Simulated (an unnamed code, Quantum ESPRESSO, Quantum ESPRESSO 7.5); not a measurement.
# CO in line between two Sb chains: ballistic transmission

How well does the junction conduct in the ballistic limit? It is: CO in line between two Sb chains.

Main program and level: Quantum ESPRESSO 7.5; plane-wave DFT, LDA, GBRV ultrasoft pseudopotentials (cross-check by the unnamed code with PAW datasets).

### 1. Set-up

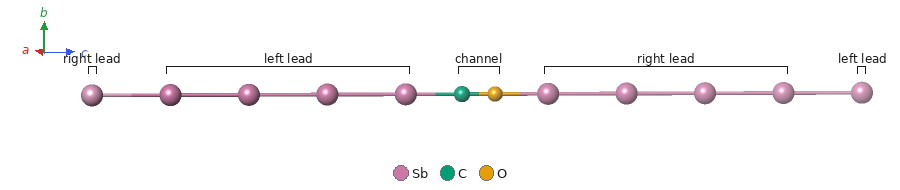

The starting structure, seen from the side, with the c axis across the page (antimony pink, carbon teal, oxygen orange). Some periodic images of atoms are drawn too.

The cell holds 10 atoms: 8 Sb, 1 C and 1 O. Its edges and angles: a = 7.500 Å, b = 7.500 Å, c = 24.240 Å, α = 90.0°, β = 90.0°, γ = 90.0°. Regions: left lead, 4 atoms (4 Sb); channel, 2 atoms (1 C and 1 O); right lead, 4 atoms (4 Sb). Vacuum lies along a and b. The structure is stacked along c, and the current runs across the ab planes.

### 2. Ground state

One periodic cell holds a stretch of lead, the junction and more lead; the atoms stay as built.

Contents of scf.in:

```
&control
  prefix = 'scf'
  outdir = './out'
  pseudo_dir = './pseudo'
  calculation = 'scf'
  tprnfor = .true.
/
&system
  ibrav = 0
  nat = 10
  ntyp = 3
  ecutwfc = 34
  ecutrho = 170
  occupations = 'smearing'
  smearing = 'mv'
  degauss = 0.01
/
&electrons
  conv_thr = 1e-07
  mixing_beta = 0.25
  electron_maxstep = 120
  mixing_mode = 'local-TF'
/
ATOMIC_SPECIES
  Sb  121.7600  sb_lda_v1.4.uspp.F.UPF
  C   12.0110  c_lda_v1.2.uspp.F.UPF
  O   15.9990  o_lda_v1.2.uspp.F.UPF
CELL_PARAMETERS angstrom
  7.50000000000000 0.00000000000000 0.00000000000000
  0.00000000000000 7.50000000000000 0.00000000000000
  0.00000000000000 0.00000000000000 24.23990000000000
ATOMIC_POSITIONS crystal
  Sb  0.500000000000 0.500000000000 0.000000000000
  Sb  0.500000000000 0.500000000000 0.113449312910
  Sb  0.500000000000 0.500000000000 0.226898625819
  Sb  0.500000000000 0.500000000000 0.340347938729
  C   0.500000000000 0.500000000000 0.421618901068
  O   0.500000000000 0.500000000000 0.469473883968
  Sb  0.500000000000 0.500000000000 0.546202748361
  Sb  0.500000000000 0.500000000000 0.659652061271
  Sb  0.500000000000 0.500000000000 0.773101374181
  Sb  0.500000000000 0.500000000000 0.886550687090
K_POINTS automatic
  1 1 3 0 0 0
```

Command:

```console
> OMP_NUM_THREADS=1 mpirun -n 2 pw.x -nk 1 -in scf.in > scf.out
```

What it wrote:

```text
Program PWSCF v.7.5 starts
[citation notice left out]

     Parallel version (MPI & OpenMP), running on       2 processor cores
     Number of MPI processes:                 2
     Threads/MPI process:                     1

     MPI processes distributed on     1 nodes
[...]
Current dimensions of program PWSCF are:
     Max number of different atomic species (ntypx) = 10
     Max number of k-points (npk) =  40000
     Max angular momentum in pseudopotentials (lmaxx) =  4
     Message from routine setup:
     using ibrav=0 with symmetry is DISCOURAGED, use correct ibrav instead

     R & G space division:  proc/nbgrp/npool/nimage =       2
     Subspace diagonalization in iterative solution of the eigenvalue problem:
     a serial algorithm will be used

     Parallelization info
     --------------------
     sticks:   dense  smooth     PW     G-vecs:    dense   smooth      PW
     Min        1354    1088    276               172222   123152   15762
     Max        1355    1089    277               172237   123163   15771
     Sum        2709    2177    553               344459   246315   31533

     Using Slab Decomposition

     bravais-lattice index     =            0
     lattice parameter (alat)  =      14.1729  a.u.
     unit-cell volume          =    9201.3161 (a.u.)^3
     number of atoms/cell      =           10
     number of atomic types    =            3
     number of electrons       =       130.00
     number of Kohn-Sham states=           78
     kinetic-energy cutoff     =      34.0000  Ry
     charge density cutoff     =     170.0000  Ry
     scf convergence threshold =      1.0E-07
     mixing beta               =       0.2500
     number of iterations used =            8  local-TF  mixing
     Exchange-correlation= SLA  PZ   NOGX NOGC
                           (   1   1   0   0   0   0   0)

     celldm(1)=  14.172946  celldm(2)=   0.000000  celldm(3)=   0.000000
     celldm(4)=   0.000000  celldm(5)=   0.000000  celldm(6)=   0.000000

     crystal axes: (cart. coord. in units of alat)
               a(1) = (   1.000000   0.000000   0.000000 )
               a(2) = (   0.000000   1.000000   0.000000 )
               a(3) = (   0.000000   0.000000   3.231987 )

     reciprocal axes: (cart. coord. in units 2 pi/alat)
               b(1) = (  1.000000  0.000000  0.000000 )
               b(2) = (  0.000000  1.000000  0.000000 )
               b(3) = (  0.000000  0.000000  0.309407 )

     PseudoPot. # 1 for Sb read from file:
     ./pseudo/sb_lda_v1.4.uspp.F.UPF
     Pseudo is Ultrasoft + core correction, Zval = 15.0
     Generated by new atomic code, or converted to UPF format
     Using radial grid of  891 points,  6 beta functions with:
                l(1) =   0
                l(2) =   0
                l(3) =   1
                l(4) =   1
                l(5) =   2
                l(6) =   2
     Q(r) pseudized with  8 coefficients,  rinner =    1.350   1.350   1.350
                                                       1.350   1.350

     PseudoPot. # 2 for C  read from file:
     ./pseudo/c_lda_v1.2.uspp.F.UPF
     Pseudo is Ultrasoft + core correction, Zval =  4.0
     Generated by new atomic code, or converted to UPF format
     Using radial grid of  721 points,  4 beta functions with:
                l(1) =   0
                l(2) =   0
                l(3) =   1
                l(4) =   1
     Q(r) pseudized with  8 coefficients,  rinner =    1.100   1.100   1.100

     PseudoPot. # 3 for O  read from file:
     ./pseudo/o_lda_v1.2.uspp.F.UPF
     Pseudo is Ultrasoft + core correction, Zval =  6.0
     Generated by new atomic code, or converted to UPF format
     Using radial grid of  737 points,  5 beta functions with:
                l(1) =   0
                l(2) =   0
                l(3) =   1
                l(4) =   1
                l(5) =   2
     Q(r) pseudized with  8 coefficients,  rinner =    0.900   0.900   0.900
                                                       0.900   0.900

     atomic species   valence    mass     pseudopotential
     Sb               15.00   121.76000     Sb( 1.00)
     C                 4.00    12.01100     C ( 1.00)
     O                 6.00    15.99900     O ( 1.00)

      8 Sym. Ops. (no inversion) found

   Cartesian axes

     site n.     atom                  positions (alat units)
         1        Sb     tau(   1) = (   0.5000000   0.5000000   0.0000000  )
         2        Sb     tau(   2) = (   0.5000000   0.5000000   0.3666667  )
         3        Sb     tau(   3) = (   0.5000000   0.5000000   0.7333333  )
         4        Sb     tau(   4) = (   0.5000000   0.5000000   1.1000000  )
         5        C      tau(   5) = (   0.5000000   0.5000000   1.3626667  )
         6        O      tau(   6) = (   0.5000000   0.5000000   1.5173333  )
         7        Sb     tau(   7) = (   0.5000000   0.5000000   1.7653200  )
         8        Sb     tau(   8) = (   0.5000000   0.5000000   2.1319867  )
         9        Sb     tau(   9) = (   0.5000000   0.5000000   2.4986533  )
        10        Sb     tau(  10) = (   0.5000000   0.5000000   2.8653200  )

     number of k points=     2  Marzari-Vanderbilt smearing, width (Ry)=  0.0100
                       cart. coord. in units 2pi/alat
        k(    1) = (   0.0000000   0.0000000   0.0000000), wk =   0.6666667
        k(    2) = (   0.0000000   0.0000000   0.1031357), wk =   1.3333333

     Dense  grid:   344459 G-vectors     FFT dimensions: (  60,  60, 192)

     Smooth grid:   246315 G-vectors     FFT dimensions: (  54,  54, 180)

     Estimated max dynamical RAM per process >     750.34 MB

     Estimated total dynamical RAM >       1.47 GB

     Initial potential from superposition of free atoms

     starting charge     121.9999, renormalised to     130.0000

     negative rho (up, down):  1.176E-03 0.000E+00
     Starting wfcs are   80 randomized atomic wfcs

     total cpu time spent up to now is        3.0 secs

     per-process dynamical memory:   170.8 Mb

     Self-consistent Calculation

     iteration #  1     ecut=    34.00 Ry     beta= 0.25
     Davidson diagonalization with overlap
     ethr =  1.00E-02,  avg # of iterations = 13.5

     negative rho (up, down):  6.460E-02 0.000E+00

     total cpu time spent up to now is       13.9 secs

     total energy              =   -1522.49895914 Ry
     estimated scf accuracy    <      33.77617174 Ry

     iteration #  2     ecut=    34.00 Ry     beta= 0.25
[...]
negative rho (up, down):  5.655E-01 0.000E+00

[...]
iteration #  4     ecut=    34.00 Ry     beta= 0.25
[...]
negative rho (up, down):  6.309E-01 0.000E+00

[...]
total energy              =   -1519.26256313 Ry
     estimated scf accuracy    <       0.51635358 Ry

     iteration #  5     ecut=    34.00 Ry     beta= 0.25
[...]
negative rho (up, down):  5.340E-01 0.000E+00

[...]
total energy              =   -1519.13205220 Ry
     estimated scf accuracy    <       0.33602624 Ry

     iteration #  6     ecut=    34.00 Ry     beta= 0.25
[...]
negative rho (up, down):  4.989E-01 0.000E+00

[...]
total energy              =   -1519.13909390 Ry
     estimated scf accuracy    <       0.10084158 Ry

     iteration #  7     ecut=    34.00 Ry     beta= 0.25
[...]
negative rho (up, down):  2.980E-01 0.000E+00

[...]
total energy              =   -1519.11262956 Ry
     estimated scf accuracy    <       0.04588217 Ry

     iteration #  8     ecut=    34.00 Ry     beta= 0.25
[...]
negative rho (up, down):  2.654E-01 0.000E+00

[...]
total energy              =   -1519.11417218 Ry
     estimated scf accuracy    <       0.01660321 Ry

     iteration #  9     ecut=    34.00 Ry     beta= 0.25
[...]
negative rho (up, down):  4.023E-02 0.000E+00

[...]
total energy              =   -1519.09945018 Ry
     estimated scf accuracy    <       0.01005765 Ry

     iteration # 10     ecut=    34.00 Ry     beta= 0.25
[...]
negative rho (up, down):  3.485E-02 0.000E+00

[...]
total energy              =   -1519.10064627 Ry
     estimated scf accuracy    <       0.00221357 Ry

     iteration # 11     ecut=    34.00 Ry     beta= 0.25
[...]
negative rho (up, down):  1.030E-02 0.000E+00

[...]
total energy              =   -1519.09963297 Ry
     estimated scf accuracy    <       0.00125227 Ry

     iteration # 12     ecut=    34.00 Ry     beta= 0.25
[...]
negative rho (up, down):  2.861E-03 0.000E+00

[...]
total energy              =   -1519.09957114 Ry
     estimated scf accuracy    <       0.00048252 Ry

     iteration # 13     ecut=    34.00 Ry     beta= 0.25
[...]
negative rho (up, down):  3.662E-04 0.000E+00

[...]
total energy              =   -1519.09961289 Ry
     estimated scf accuracy    <       0.00006460 Ry

     iteration # 14     ecut=    34.00 Ry     beta= 0.25
[...]
negative rho (up, down):  6.917E-05 0.000E+00

[...]
total energy              =   -1519.09961800 Ry
     estimated scf accuracy    <       0.00002668 Ry

     iteration # 15     ecut=    34.00 Ry     beta= 0.25
[...]
negative rho (up, down):  7.391E-05 0.000E+00

[...]
total energy              =   -1519.09962090 Ry
     estimated scf accuracy    <       0.00000485 Ry

     iteration # 16     ecut=    34.00 Ry     beta= 0.25
[...]
negative rho (up, down):  1.586E-04 0.000E+00

[...]
total energy              =   -1519.09962554 Ry
     estimated scf accuracy    <       0.00000363 Ry

     iteration # 17     ecut=    34.00 Ry     beta= 0.25
[...]
negative rho (up, down):  1.738E-04 0.000E+00

[...]
total energy              =   -1519.09962612 Ry
     estimated scf accuracy    <       0.00000051 Ry

     iteration # 18     ecut=    34.00 Ry     beta= 0.25
[...]
negative rho (up, down):  1.792E-04 0.000E+00

[...]
total energy              =   -1519.09962643 Ry
     estimated scf accuracy    <       0.00000022 Ry

     iteration # 19     ecut=    34.00 Ry     beta= 0.25
[...]
negative rho (up, down):  2.148E-04 0.000E+00

[...]
total energy              =   -1519.09962658 Ry
     estimated scf accuracy    <       0.00000010 Ry

     iteration # 20     ecut=    34.00 Ry     beta= 0.25
[...]
negative rho (up, down):  2.164E-04 0.000E+00

[...]
End of self-consistent calculation

          k = 0.0000 0.0000 0.0000 ( 30837 PWs)   bands (ev):

   -31.7422 -31.3294 -31.3294 -31.2766 -31.2345 -31.1305 -31.1094 -31.1090
   -31.0923 -31.0923 -31.0569 -31.0569 -31.0405 -31.0405 -31.0186 -30.9971
   -30.9967 -30.9811 -30.9807 -30.9295 -30.9295 -30.9182 -30.9176 -30.9056
   -30.9054 -30.8634 -30.8415 -30.8415 -30.7973 -30.7970 -30.7920 -30.7653
   -30.7653 -30.7451 -30.7447 -30.7396 -30.7293 -30.7293 -30.6415 -30.6412
   -27.1998 -16.1738 -12.9443 -12.5423 -12.2868 -11.7716 -11.2106 -10.4948
   -10.4948 -10.2624  -9.4525  -8.1164  -7.3167  -5.1593  -3.8454  -3.8454
    -3.8153  -3.8153  -3.7711  -3.3060  -3.3060  -3.2031  -3.2031  -2.2619
    -2.2619  -2.1071  -2.1071  -1.8132  -1.0517  -1.0517  -0.6977  -0.6977
    -0.2942   0.4960   0.4960   1.0441   1.3434   1.4019

          k = 0.0000 0.0000 0.1031 ( 30777 PWs)   bands (ev):

   -31.7421 -31.3291 -31.3291 -31.2769 -31.2343 -31.1305 -31.1094 -31.1089
   -31.0920 -31.0920 -31.0565 -31.0565 -31.0402 -31.0402 -31.0182 -30.9971
   -30.9966 -30.9811 -30.9806 -30.9291 -30.9291 -30.9182 -30.9175 -30.9055
   -30.9053 -30.8636 -30.8415 -30.8415 -30.7973 -30.7969 -30.7916 -30.7652
   -30.7652 -30.7451 -30.7446 -30.7394 -30.7291 -30.7291 -30.6415 -30.6411
   -27.1997 -16.1737 -12.9427 -12.5622 -12.2361 -11.8449 -11.1216 -10.4947
   -10.4947 -10.3740  -9.3200  -8.2826  -7.1716  -5.2881  -3.8966  -3.8966
    -3.7027  -3.7027  -3.5926  -3.5050  -3.5050  -2.9601  -2.9601  -2.5650
    -2.5650  -2.0319  -1.7910  -1.7910  -1.2843  -1.2843  -0.5621  -0.5621
    -0.0492   0.4716   0.4716   1.0639   1.2742   1.4602

     the Fermi energy is    -2.1783 ev

!    total energy              =   -1519.09962663 Ry
     estimated scf accuracy    <       0.00000002 Ry
     smearing contrib. (-TS)   =      -0.00208452 Ry
     internal energy E=F+TS    =   -1519.09754211 Ry

     The total energy is F=E-TS. E is the sum of the following terms:
     one-electron contribution =   -1813.94042762 Ry
     hartree contribution      =     923.01706575 Ry
     xc contribution           =    -356.68516864 Ry
     ewald contribution        =    -271.48901160 Ry

     convergence has been achieved in  20 iterations

     negative rho (up, down):  2.164E-04 0.000E+00

     Forces acting on atoms (cartesian axes, Ry/au):

     atom    1 type  1   force =     0.00000000    0.00000000    0.01606893
     atom    2 type  1   force =     0.00000000    0.00000000    0.01129362
     atom    3 type  1   force =     0.00000000    0.00000000   -0.07356540
     atom    4 type  1   force =     0.00000000    0.00000000    0.04605837
     atom    5 type  2   force =     0.00000000    0.00000000   -0.24884503
     atom    6 type  3   force =     0.00000000    0.00000000    0.02612690
     atom    7 type  1   force =     0.00000000    0.00000000    0.21379517
     atom    8 type  1   force =     0.00000000    0.00000000    0.03079945
     atom    9 type  1   force =     0.00000000    0.00000000   -0.00727575
     atom   10 type  1   force =     0.00000000    0.00000000   -0.01445625

     Total force =     0.342702     Total SCF correction =     0.000379

[...]
=------------------------------------------------------------------------------=
   JOB DONE.
=------------------------------------------------------------------------------=
```

Wall time 2.6 min (2 MPI ranks of Arm Neoverse V2, shared host); peak memory 1.4 GiB.

Numbers from this step:

```
free energy  : -20668.4033 eV
Fermi energy : -2.178 eV
```

The program's own clock; routines nest. Time by routine:

```csv
routine,wall time (s),calls
PWSCF,157.7,1
electrons,152.8,1
c_bands,87.36,20
cegterg,85.65,40
h_psi,56.08,219
fftw,48.33,17534
vloc_psi,42.79,219
sum_band,31.31,20
newd,17.94,21
mix_rho,16.46,20
ffts,9.65,2378
calbec,9.58,267
add_vuspsi,6.39,219
h_psi:calbec,6.38,219
```

The run needed 20 iterations to bring the estimated error under 1e-07 Ry; the largest force on any atom, held or free, is 6.40 eV/Å.

[end of part 1 of 4]

[Logs are printed without paths, hosts, clocks, repeated set-up lines and the standing remarks that a program may print on its own settings, such as how far it seeks lower states.]

[Hosts, paths, dates, database ids (printed as entryN), source tags and the programs' standing remarks are cut or masked in the printed files.]

[Maps of the electrostatic potential energy from the unnamed code leave out the sawtooth potential of an applied field or a dipole correction, so their vacuum need not be flat; planar profiles and work functions include it.]
